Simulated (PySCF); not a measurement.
**Run report: C₅H₃F₃, spin–spin coupling calculation**

System: C₅H₃F₃, SMILES FC(F)(F)C=C1C=C1.
Method: OPBE/pcSseg-1 indirect spin-spin coupling, non-relativistic, gas phase (PySCF 2.14.0).

The geometry comes from this level: GFN2-xTB. Figures and captions count atoms from 1; the log counts them from 0 in places.

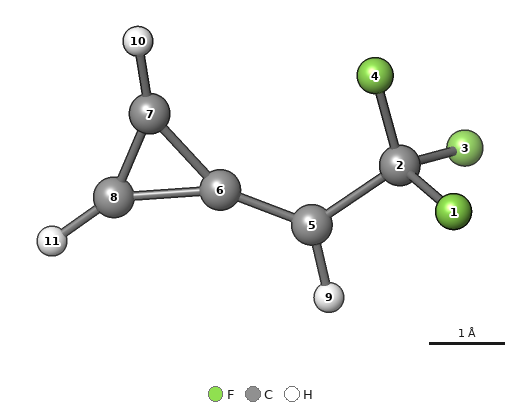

Figure 1. The input geometry (ball-and-stick view, seen at a tilt; atoms are numbered from 1 in the order of the input).

Input:
```
{"job": {"kind": "j", "xc": "OPBE", "basis": "pcSseg-1"}, "charge": 0, "multiplicity": 1}
F     -2.534840     0.193839    -0.568518
C     -1.701748     0.060053     0.485997
F     -2.444976    -0.516573     1.455246
F     -1.433596     1.305395     0.911381
C     -0.480080    -0.721902     0.157280
C      0.725725    -0.208109     0.288313
C      1.622960     0.866507     0.630057
C      2.160836    -0.269782     0.205749
H     -0.659090    -1.725153    -0.190706
H      1.729663     1.864760     0.977709
H      3.020570    -0.846367    -0.034653
```

The first line tells a small driver script what to run in PySCF; the rest is the geometry in Å.

Machine: 1 CPU thread, shared host.

Run as:
```bash
OMP_NUM_THREADS=1 python <driver script> task.json out
```

The program's output:
```
coarse grid: 10552 points
cycle   1  E = -491.2720571480  dE =  1.346e+00  |g| = 9.226e-01  |ddm| = 3.178e+00
cycle   2  E = -491.0210884918  dE =  2.510e-01  |g| = 1.579e+00  |ddm| = 1.528e+00
cycle   3  E = -491.4161435319  dE = -3.951e-01  |g| = 1.180e-01  |ddm| = 9.436e-01
cycle   4  E = -491.4189165240  dE = -2.773e-03  |g| = 5.595e-02  |ddm| = 1.571e-01
cycle   5  E = -491.4194523156  dE = -5.358e-04  |g| = 2.822e-02  |ddm| = 7.182e-02
cycle   6  E = -491.4196605992  dE = -2.083e-04  |g| = 6.547e-03  |ddm| = 3.411e-02
cycle   7  E = -491.4196706331  dE = -1.003e-05  |g| = 2.409e-03  |ddm| = 7.816e-03
cycle   8  E = -491.4196717579  dE = -1.125e-06  |g| = 5.685e-04  |ddm| = 2.226e-03
final grid: 106968 points
cycle   9  E = -491.4827245475  dE = -1.909e-04  |g| = 2.245e-02  |ddm| = 7.329e-02
cycle  10  E = -491.4826390972  dE =  8.545e-05  |g| = 3.257e-02  |ddm| = 3.629e-02
cycle  11  E = -491.4827846009  dE = -1.455e-04  |g| = 5.358e-03  |ddm| = 2.353e-02
cycle  12  E = -491.4827910320  dE = -6.431e-06  |g| = 1.311e-03  |ddm| = 5.306e-03
cycle  13  E = -491.4827914615  dE = -4.295e-07  |g| = 3.550e-04  |ddm| = 1.529e-03
cycle  14  E = -491.4827914878  dE = -2.639e-08  |g| = 1.221e-04  |ddm| = 4.534e-04
cycle  15  E = -491.4827914915  dE = -3.683e-09  |g| = 3.566e-05  |ddm| = 1.498e-04
cycle  16  E = -491.4827914918  dE = -2.722e-10  |g| = 1.539e-05  |ddm| = 3.833e-05
```

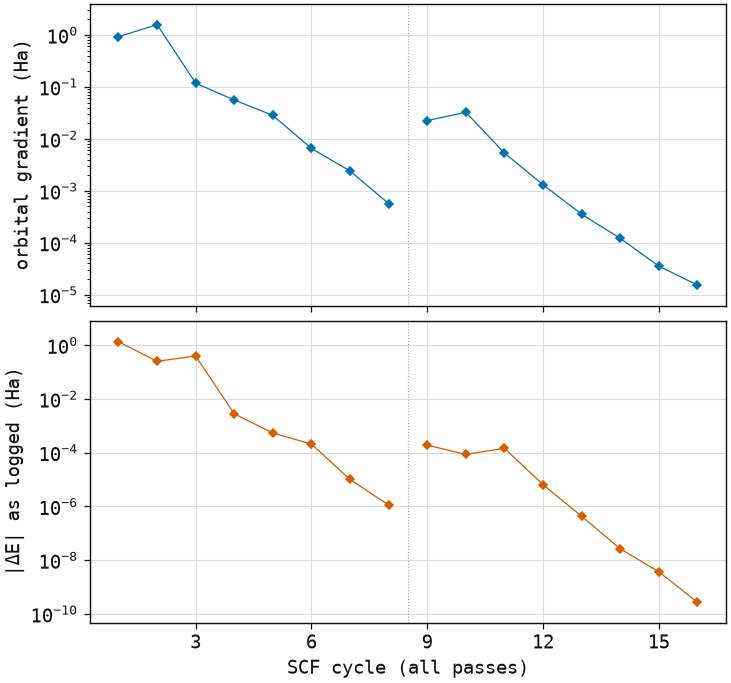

Figure 2. Convergence of the self-consistent field: orbital gradient and size of the energy change against the SCF cycle. The dotted line marks the change from a coarse to the final integration grid. The first 8 cycles use a coarse grid, the final grid takes over at cycle 9, and the field converges after 16 cycles in all.

```
converged SCF energy = -491.4827914918

Indirect spin-spin couplings (Hz)
  i      j    bonds     total        FC       PSO       DSO        SD
  0 F    1 C    1   -297.296  -273.208   -32.392     1.428     6.875
  0 F    2 F    2    103.960    97.739   -45.313    -0.258    51.792
  0 F    3 F    2    100.019    76.602   -25.907    -0.221    49.545
  0 F    4 C    2     35.279    36.344    -2.686     0.078     1.543
  0 F    5 C    3      8.333     8.827     1.499    -0.175    -1.818
  0 F    7 C    4      1.395     1.365     0.617    -0.239    -0.349
  0 F    8 H    3     -1.166    -1.521     0.445    -0.106     0.017
  0 F    9 H    5     -0.484    -0.225     0.714    -0.786    -0.189
  0 F   10 H    5     -0.801    -0.900     0.863    -0.878     0.114
  1 C    2 F    1   -297.284  -273.210   -32.379     1.428     6.877
  1 C    3 F    1   -288.065  -264.439   -32.144     1.472     7.047
  1 C    4 C    1     89.578    91.109    -1.963     0.432         -
  1 C    5 C    2      0.613     0.623    -0.105     0.095         -
  1 C    6 C    3      2.070     2.183    -0.131     0.019         -
  1 C    7 C    3      6.647     6.619     0.068    -0.040         -
  1 C    8 H    2      0.303     0.409    -0.333     0.227         -
  1 C    9 H    4      2.301     2.351     0.003    -0.054         -
  1 C   10 H    4      0.673     0.701     0.178    -0.207         -
  2 F    3 F    2     99.778    76.525   -26.094    -0.220    49.567
  2 F    4 C    2     35.237    36.291    -2.679     0.078     1.547
  2 F    5 C    3      8.269     8.777     1.487    -0.174    -1.821
  2 F    7 C    4      1.382     1.359     0.610    -0.239    -0.349
  2 F    8 H    3     -1.172    -1.539     0.458    -0.115     0.025
  2 F    9 H    5     -0.493    -0.235     0.713    -0.782    -0.189
  2 F   10 H    5     -0.807    -0.906     0.862    -0.877     0.114
  3 F    4 C    2     29.930    33.211    -3.778     0.054     0.443
  3 F    5 C    3     -0.432     0.563    -1.589     0.234     0.360
  3 F    6 C    4      3.012     2.117     0.320     0.214     0.361
  3 F    8 H    3     13.364    14.974     0.407    -2.109     0.093
  3 F    9 H    5      1.396     1.264    -0.798     0.731     0.200
  3 F   10 H    5      0.650     0.910     0.782    -1.010    -0.031
  4 C    5 C    1    120.473   126.044    -5.873     0.301         -
  4 C    6 C    2     -3.853    -2.568    -1.210    -0.075         -
  4 C    7 C    2     -1.790    -0.640    -1.072    -0.078         -
  4 C    8 H    1    163.029   161.017     0.864     1.147         -
  4 C    9 H    3     -1.903    -1.504    -0.058    -0.340         -
  4 C   10 H    3     -2.328    -1.978    -0.030    -0.320         -
  5 C    6 C    1     28.575    30.664    -2.293     0.204         -
  5 C    7 C    1     30.287    32.352    -2.261     0.196         -
  5 C    8 H    2     -2.238    -1.039    -0.916    -0.283         -
  5 C    9 H    2     -0.276    -0.141     0.453    -0.589         -
  5 C   10 H    2      0.094     0.224     0.492    -0.622         -
  6 C    7 C    1     55.435    62.008    -6.717     0.145         -
  6 C    8 H    3      7.870     8.397    -0.041    -0.486         -
  6 C    9 H    1    200.291   200.630    -1.115     0.776         -
  6 C   10 H    2     -4.835    -4.079     0.131    -0.887         -
  7 C    8 H    3      3.542     3.763    -0.031    -0.190         -
  7 C    9 H    2     -4.511    -3.786     0.157    -0.882         -
  7 C   10 H    1    196.739   196.997    -0.985     0.727         -
  8 H    9 H    4      1.027     1.439     1.410    -1.822         -
  8 H   10 H    4      2.168     2.297     0.507    -0.636         -
  9 H   10 H    3      0.630     1.061     2.162    -2.594         -
```

Results in brief:

```csv
quantity,value
outcome,converged
total energy,−491.482791 hartree
HOMO,−5.81 eV
LUMO,−2.15 eV
dipole moment,4.42 D
wall time,23 s
peak memory,0.5 GiB
```

Notes:

Settings chosen away from the usual ones: OPBE/pcSseg-1.

Hardware: one thread of Arm Neoverse V1. The machine was shared with other jobs.
